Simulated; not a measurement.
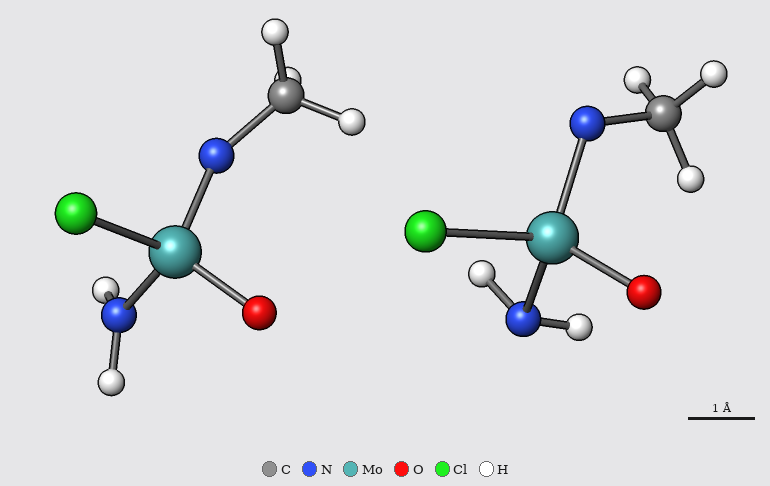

Two geometries of CH₅ClMoN₂O (coarse preliminary run), drawn at one scale. One is the start of a relaxation, the other its converged end. The picture is a ball-and-stick view, seen from a free direction.

Level of theory: RKS PBE-D4/def2-SVP. (force threshold 0.03 eV/Å; at most 200 steps)

Q: Which of the two is the end point?

A: The left one is the relaxed one. The start comes from a force field. The energy falls by 236.2 kJ/mol in 20 accepted moves (22 points after the start). The largest force component goes from 5 to 0.012 eV/Å. The line search rejected the trial steps at points 14, 19 of the run, counted from 0. The forces were under the threshold at step 13 (counted from 0), but the run went on from there. The largest move after the best rigid fit is that of an H atom, 1.60 Å. Largest moves by element: H 1.60 Å, N 0.70 Å, Cl 0.60 Å, O 0.59 Å, Mo 0.37 Å, C 0.35 Å. Near-neighbour distances that change, for instance: H–Mo 2.832 → 3.401 Å, Mo–N 2.190 → 1.938 Å, Mo–N 1.890 → 1.745 Å, Mo–O 1.835 → 1.703 Å. Among the angles between lasting bonds that change: C–N–Mo 119.4° → 152.2°, Mo–N–H 101.9° → 126.0°, Mo–N–H 107.6° → 121.9°. Among other motions, groups turn about Mo–N by about 70°. The run took roughly 110 core-seconds on a shared host.
